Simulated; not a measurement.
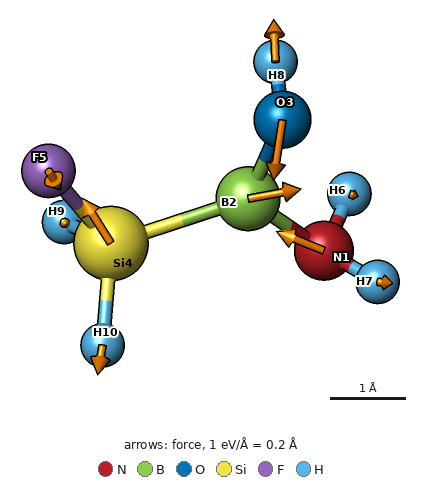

Starting geometry of BSiNH$_{5}$OF (coarse preliminary run) with the computed forces as orange arrows. Style: ball-and-stick. Shown at a tilt.

The start comes from a force field.

Method: RKS PBE-D4/def2-SVP. Set-up: force threshold 0.03 eV/Å; at most 200 steps.

Q: Is this structure relaxed? If not, where do the atoms go?

A: It isn't relaxed: the largest force vector, on O3, is 4.22 eV/Å. The final displacements have little in common with the starting forces (cosine between the two patterns −0.11). The atom that moves furthest after the best rigid fit is H7 (1.21 Å). Largest moves by element: H 1.21 Å, F 0.45 Å, O 0.44 Å, N 0.29 Å, B 0.25 Å, Si 0.11 Å. Near-neighbour distances that change, for instance: N1–B2 1.567 → 1.408 Å, Si4–H10 1.402 → 1.508 Å, B2–Si4 1.937 → 2.033 Å, B2–O3 1.474 → 1.380 Å. Bond angles that change, for instance: B2–N1–H6 104.1° → 121.4°, B2–N1–H7 108.0° → 124.5°, B2–Si4–H9 107.5° → 117.1°. Among other motions, groups turn about B2–O3 by about 90°. After 17 geometry steps the energy has fallen by 219.8 kJ/mol. Largest force component: 3.5 eV/Å at the start, 0.025 eV/Å at the end.

Time and hardware: the run behind this (10 atoms in its input) took 23 s of wall time on 4 threads of Arm Neoverse V1. Launch command: `dft run in.yaml --threads 4 --pin off --events-out ev --progress --plain --max-ram 10444MiB`. The host was shared with other jobs. The program was a development build.
